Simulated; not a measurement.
**Zn2GeO3: a trial structure relaxed**

Where does this trial cell of Zn2GeO3 go when cell and atoms are let free?

Program: an electronic-structure code. Level of theory: DFT PBE, scalar-relativistic, plane waves, PAW. These are calculated values, not measurements.

2 further runs of the same task are left out: 1 that didn't finish, 1 set aside as unsound or not needed.

## 1. The structure to begin with

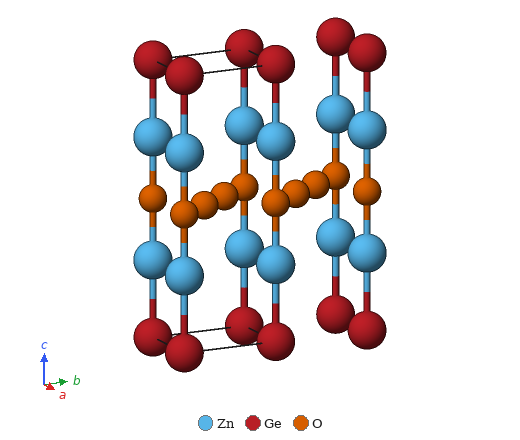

Start, viewed slightly off an axis; zinc blue, germanium red, oxygen orange. 1×2×1 cells are drawn. Atoms on the faces are drawn again on the opposite ones.

Coordinates:

```xyz
6
Lattice="3.4954 0.0000 0.0000 -1.7477 3.0271 0.0000 0.0000 0.0000 7.6646" Properties=species:S:1:pos:R:3 pbc="T T T"
Zn    0.0000    0.0000    2.1317
Zn    0.0000    0.0000    5.5329
Ge    0.0000    0.0000    0.0000
O     0.0000    2.0181    3.8323
O     1.7477    1.0090    3.8323
O     0.0000    0.0000    3.8323
```

A structure generator made this guess: random cell by space group and Wyckoff sites (P6/mmm, No. 191). Lengths come from tabulated atomic sizes and are only a guess.

## 2. A first look at the guess

The input, input.yaml:

```yaml
crystal:
  lattice:
    - [3.49541109, 0.0, 0.0]
    - [-1.74770554, 3.0271148, 0.0]
    - [0.0, 0.0, 7.66461742]
  atoms:
    - { symbol: Zn, position: [0.0, 0.0, 0.27812315] }
    - { symbol: Zn, position: [0.0, 0.0, 0.72187685] }
    - { symbol: Ge, position: [0.0, 0.0, 0.0] }
    - { symbol: O, position: [0.33333333, 0.66666667, 0.5] }
    - { symbol: O, position: [0.66666667, 0.33333333, 0.5] }
    - { symbol: O, position: [0.0, 0.0, 0.5] }
basis:
  ecutwfc: 420
kpoints:
  mp_grid: { grid: [6, 6, 2] }
hamiltonian:
  xc: pbe
scf:
  occupations: { method: gaussian, width: 0.1 }
  lower_state_search: "off"
output:
  forces: true
  stress: true
  eigenvalues: true
```

Command:

```console
$ dft run input.yaml --threads 1 --pin off --max-ram 2560MiB --backend cpu --events-out ev --progress --plain --runs-dir out
```

Output, shortened:

```text
[...]
SCF converged after 9 iterations
Free energy (F): -12621.635150 eV
[...]
E sigma→0 (E₀):  -12621.623983 eV
Entropy (-TS):   -0.022335 eV (-3.722 meV/atom)
Fermi energy:    8.277005 eV
[...]
--- Forces (eV/Å), atoms counted from 1 ---
  atom   1  Zn     0.00000000    -0.00000000    -0.63108977
  atom   2  Zn     0.00000000     0.00000000     0.63108977
  atom   3  Ge     0.00000000     0.00000000     0.00000000
  atom   4  O     -0.00000000    -0.00000000     0.00000000
  atom   5  O      0.00000000     0.00000000    -0.00000000
  atom   6  O     -0.00000000    -0.00000000     0.00000000
[...]
--- Stress (GPa, compression-positive) ---
       19.002536       0.000000      -0.000000
       -0.000000      19.002536       0.000000
       -0.000000       0.000000      41.257161
  P = ⅓ Tr σ = 26.4207 GPa (264.207 kbar)
--- Band table (eV; the first three rows and the last of 14) ---
[...]
```

Wall time 1.9 s (1 thread of Intel Xeon Platinum 8488C (Sapphire Rapids), shared host); peak memory 0.43 GiB.

From the probe: pressure 26.4 GPa, largest force 0.63 eV/Å, gap on this mesh none (metal). A guess like this is first relaxed loosely on the coarse mesh.

(Part 1 of 3 ends here.)
